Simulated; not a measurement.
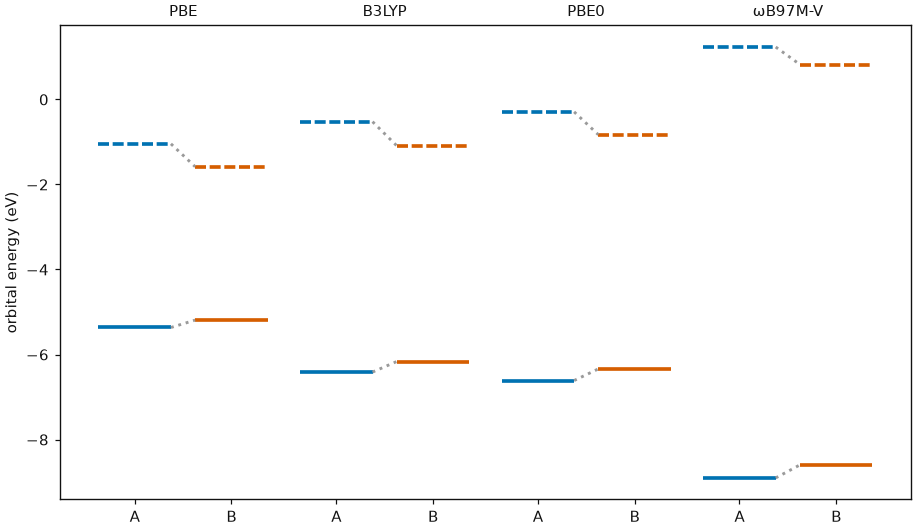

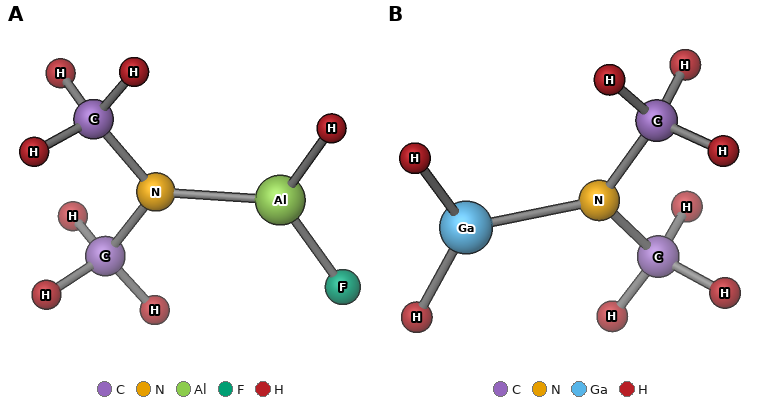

One change: A, C₂H₇AlFN (SMILES C[N](C)[AlH][F]), becomes B, C₂H₈GaN (SMILES C[N](C)[GaH2]). AlHF (bound through Al) on N is replaced by GaH₂. HOMO (solid) and LUMO (dashed) computed in def2-TZVPP at PBE0-D4/def2-TZVP geometries, both minima by their frequencies, gas phase. Empty levels above zero depend strongly on the basis.

### What does the change do to HOMO and LUMO?

PBE: the HOMO rises by 0.17 eV, the LUMO falls by 0.54 eV, and the separation goes from 4.32 to 3.61 eV. B3LYP: the HOMO rises by 0.25 eV, the LUMO falls by 0.57 eV, and the separation goes from 5.89 to 5.08 eV. PBE0: the HOMO rises by 0.27 eV, the LUMO falls by 0.54 eV, and the separation goes from 6.32 to 5.51 eV. ωB97M-V: the HOMO rises by 0.31 eV, the LUMO falls by 0.41 eV, and the separation goes from 10.14 to 9.42 eV.

### Do the functionals agree on the effect?

They agree on the direction for both levels; the HOMO shift lies between 0.17 and 0.31 eV and the LUMO shift between −0.57 and −0.41 eV, while the separations themselves differ by up to 5.8 eV between functionals.

Caveats: one conformer of each flexible molecule.
